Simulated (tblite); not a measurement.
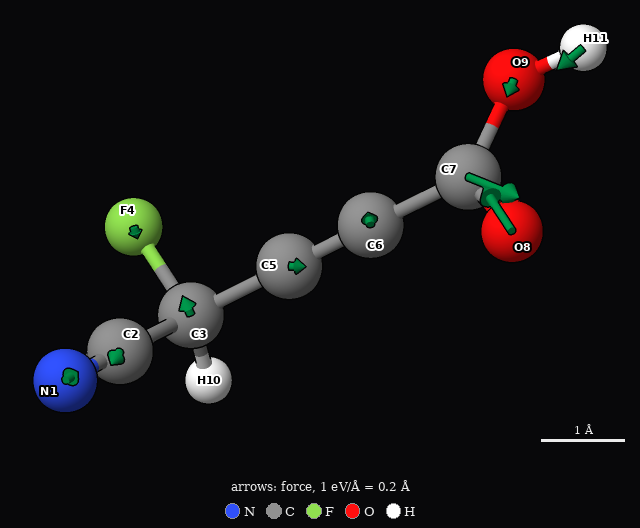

Starting geometry of C₅H₂FNO₂ with the computed forces as green arrows. Style: ball-and-stick. Shown from a free direction.

Method: tblite, GFN2-xTB geometry optimisation, gas phase. 

Is this structure relaxed? If not, where do the atoms go?

It isn't relaxed: the largest force vector, on C7, is 5.10 eV/Å. The final displacements have little in common with the starting forces (cosine between the two patterns 0.28). The energy falls by 69.9 kJ/mol in 83 geometry steps. The atom that moves furthest after the best rigid fit is O8 (0.47 Å). By element the largest moves are O 0.47 Å, H 0.34 Å, F 0.25 Å, N 0.20 Å, C 0.13 Å. Near-neighbour distances that change, for instance: C7–O8 1.288 → 1.200 Å, C7–O9 1.387 → 1.332 Å, O9–H11 1.023 → 0.971 Å, C3–F4 1.416 → 1.379 Å. Among the angles between lasting bonds that change: C6–C7–O9 123.4° → 111.7°, C7–O9–H11 121.4° → 110.5°, C6–C7–O8 115.1° → 123.6°.
